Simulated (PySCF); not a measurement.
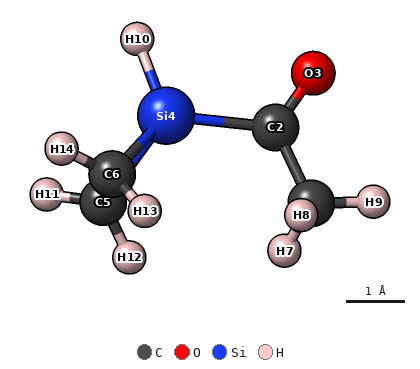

**Figure 1.** The structure (ball-and-stick view, seen at a tilt; atoms are numbered from 1 in the order of the input). Bond lengths as drawn: C–C 1.51 to 1.53 Å, C–H 1.10 Å, C–O 1.21 Å, C–Si 1.87 to 1.92 Å and H–Si 1.48 Å.

## Two runs on C4H8OSi

System: C4H8OSi.
Method of run 1: GIAO PBE0/STO-3G NMR shielding, non-relativistic, gas phase (PySCF 2.14.0).

The geometry comes from this level: PBE0-D3(BJ)/def2-SVP. Text and figures count atoms from 1; the logs count them from 0 in places.

### The input, run 1
```
{"job": {"kind": "nmr", "xc": "PBE0", "basis": "STO-3G", "pop": true}, "charge": 0, "multiplicity": 1}
C      1.959106    -0.008906    -0.323229
C      1.421926    -0.049136     1.084641
O      2.146019    -0.104672     2.053729
Si    -0.473644    -0.022366     1.362907
C     -1.573078     0.795275     0.089310
C     -1.593919    -0.730014     0.041471
H      1.550809     0.856664    -0.868870
H      1.642397    -0.912928    -0.868467
H      3.056441     0.042038    -0.300058
H     -0.889784    -0.058528     2.784365
H     -2.484764     1.292713     0.438617
H     -1.112030     1.318568    -0.755786
H     -1.138768    -1.210515    -0.831829
H     -2.519202    -1.225643     0.355610
```

The first line tells a small driver script what to run in PySCF; the rest is the geometry in Å.

Command:
```bash
OMP_NUM_THREADS=1 python <driver script> task.json out
```

Hardware: 1 CPU thread, shared host.

### Output (run 1)
```
coarse grid: 12016 points
cycle   1  E = -515.1558178826  dE =  6.398e-01  |g| = 6.480e-01  |ddm| = 4.698e+00
cycle   2  E = -514.6869292762  dE =  4.689e-01  |g| = 1.514e+00  |ddm| = 2.521e+00
cycle   3  E = -515.2986837775  dE = -6.118e-01  |g| = 1.152e-01  |ddm| = 1.731e+00
cycle   4  E = -515.3016472052  dE = -2.963e-03  |g| = 6.555e-02  |ddm| = 2.202e-01
cycle   5  E = -515.3029950872  dE = -1.348e-03  |g| = 8.740e-03  |ddm| = 9.191e-02
cycle   6  E = -515.3030172360  dE = -2.215e-05  |g| = 2.635e-03  |ddm| = 1.246e-02
cycle   7  E = -515.3030191536  dE = -1.918e-06  |g| = 5.012e-04  |ddm| = 3.196e-03
final grid: 110944 points
cycle   8  E = -515.2639053495  dE =  9.993e-06  |g| = 9.348e-03  |ddm| = 1.950e-02
cycle   9  E = -515.2638463195  dE =  5.903e-05  |g| = 1.723e-02  |ddm| = 3.013e-02
cycle  10  E = -515.2639301008  dE = -8.378e-05  |g| = 1.363e-03  |ddm| = 1.969e-02
cycle  11  E = -515.2639306882  dE = -5.874e-07  |g| = 1.263e-04  |ddm| = 1.964e-03
cycle  12  E = -515.2639306947  dE = -6.546e-09  |g| = 2.501e-05  |ddm| = 2.663e-04
cycle  13  E = -515.2639306950  dE = -2.295e-10  |g| = 5.147e-06  |ddm| = 4.541e-05
converged SCF energy = -515.2639306950

GIAO shielding tensors (ppm)
atom      isotropic    diamagn.    paramagn.     s11        s22        s33       span
  0 C      205.507     247.268     -41.762    188.126    201.442    226.951     38.825
  1 C       78.502     255.859    -177.356    -14.371     78.599    171.279    185.650
  2 O     -387.950     381.412    -769.361  -1303.347   -315.817    455.316   1758.663
  3 Si     635.438     872.505    -237.068    484.667    588.823    832.822    348.155
  4 C      225.325     252.867     -27.542    205.481    228.668    241.826     36.344
  5 C      225.415     252.918     -27.503    205.417    228.802    242.027     36.609
  6 H       30.396      32.286      -1.890     25.513     30.961     34.714      9.201
  7 H       30.500      31.956      -1.456     25.721     30.386     35.393      9.673
  8 H       30.306      29.447       0.858     25.959     27.362     37.596     11.638
  9 H       30.829      31.121      -0.292     24.788     28.880     38.817     14.029
 10 H       31.925      30.566       1.359     26.290     27.855     41.628     15.338
 11 H       31.749      33.484      -1.735     26.075     29.193     39.980     13.904
 12 H       31.759      33.587      -1.827     26.072     29.228     39.979     13.907
 13 H       31.932      30.603       1.328     26.309     27.847     41.638     15.328
```

The input of run 2 differs as follows (lines with − go, lines with + come):
```diff
-"basis": "STO-3G"
+"basis": "pcSseg-0"
```

Predict how the results change.

The total energy of run 2 is 3366.5 kcal/mol lower, which measures the change of settings and not a stability. The HOMO goes from −3.76 to −6.95 eV. The LUMO goes from 2.43 to −1.26 eV. The dipole moment goes from 0.99 to 2.67 D. Of all shieldings, the largest change is that of O3, by −240.3 ppm. The SCF takes 14 iterations against 13. The basis functions go from 42 to 74.

### Output (run 2)
```
coarse grid: 12016 points
cycle   1  E = -520.5041249661  dE =  6.472e-01  |g| = 7.537e-01  |ddm| = 3.992e+00
cycle   2  E = -520.0657306129  dE =  4.384e-01  |g| = 1.658e+00  |ddm| = 3.206e+00
cycle   3  E = -520.6263609325  dE = -5.606e-01  |g| = 1.483e-01  |ddm| = 2.477e+00
cycle   4  E = -520.6310577268  dE = -4.697e-03  |g| = 7.340e-02  |ddm| = 3.161e-01
cycle   5  E = -520.6323660858  dE = -1.308e-03  |g| = 1.610e-02  |ddm| = 1.253e-01
cycle   6  E = -520.6324306120  dE = -6.453e-05  |g| = 4.463e-03  |ddm| = 2.362e-02
cycle   7  E = -520.6324351864  dE = -4.574e-06  |g| = 7.928e-04  |ddm| = 8.274e-03
final grid: 110944 points
cycle   8  E = -520.6288560689  dE = -1.619e-05  |g| = 6.904e-03  |ddm| = 2.501e-02
cycle   9  E = -520.6288288827  dE =  2.719e-05  |g| = 1.346e-02  |ddm| = 2.118e-02
cycle  10  E = -520.6288660448  dE = -3.716e-05  |g| = 1.433e-03  |ddm| = 1.595e-02
cycle  11  E = -520.6288664724  dE = -4.277e-07  |g| = 1.606e-04  |ddm| = 1.546e-03
cycle  12  E = -520.6288664793  dE = -6.853e-09  |g| = 9.725e-05  |ddm| = 5.685e-04
cycle  13  E = -520.6288664821  dE = -2.799e-09  |g| = 1.699e-05  |ddm| = 1.635e-04
cycle  14  E = -520.6288664822  dE = -8.981e-11  |g| = 3.544e-06  |ddm| = 4.071e-05
converged SCF energy = -520.6288664822

GIAO shielding tensors (ppm)
atom      isotropic    diamagn.    paramagn.     s11        s22        s33       span
  0 C      154.123     249.169     -95.047    119.373    143.263    199.733     80.360
  1 C      -55.898     257.845    -313.742   -157.156   -110.663    100.127    257.283
  2 O     -628.218     391.785   -1020.003  -1674.552   -585.923    375.822   2050.373
  3 Si     496.597     877.446    -380.849    371.125    373.742    744.923    373.798
  4 C      194.814     260.656     -65.842    173.969    191.339    219.134     45.165
  5 C      195.033     260.585     -65.552    173.871    191.920    219.309     45.438
  6 H       30.116      28.559       1.556     26.371     30.997     32.979      6.608
  7 H       30.186      28.536       1.650     26.646     30.667     33.247      6.602
  8 H       30.566      30.028       0.539     27.590     27.841     36.268      8.678
  9 H       29.692      28.728       0.963     24.372     27.507     37.196     12.824
 10 H       31.790      32.585      -0.795     26.206     27.207     41.956     15.750
 11 H       31.612      30.923       0.689     26.655     28.161     40.020     13.365
 12 H       31.619      30.956       0.663     26.634     28.185     40.038     13.404
 13 H       31.778      32.587      -0.809     26.188     27.196     41.951     15.763
```

### The two runs side by side

| quantity | run 1 | run 2 |
| --- | --- | --- |
| outcome | converged | converged |
| total energy (hartree) | −515.263931 | −520.628866 |
| HOMO (eV) | −3.76 | −6.95 |
| LUMO (eV) | 2.43 | −1.26 |
| dipole moment (D) | 0.99 | 2.67 |
| shielding of C1 (ppm) | 205.5 | 154.1 |
| shielding of C2 (ppm) | 78.5 | −55.9 |
| shielding of O3 (ppm) | −387.9 | −628.2 |
| shielding of Si4 (ppm) | 635.4 | 496.6 |
| shielding of C5 (ppm) | 225.3 | 194.8 |
| shielding of C6 (ppm) | 225.4 | 195.0 |
| shielding of H10 (ppm) | 30.8 | 29.7 |
| SCF iterations | 13 | 14 |
| basis functions | 42 | 74 |
| wall time (shared host) | 3 s | 5.1 s |

Hardware for the timed runs behind this: one thread of Arm Neoverse V2. The machines were shared with other jobs.
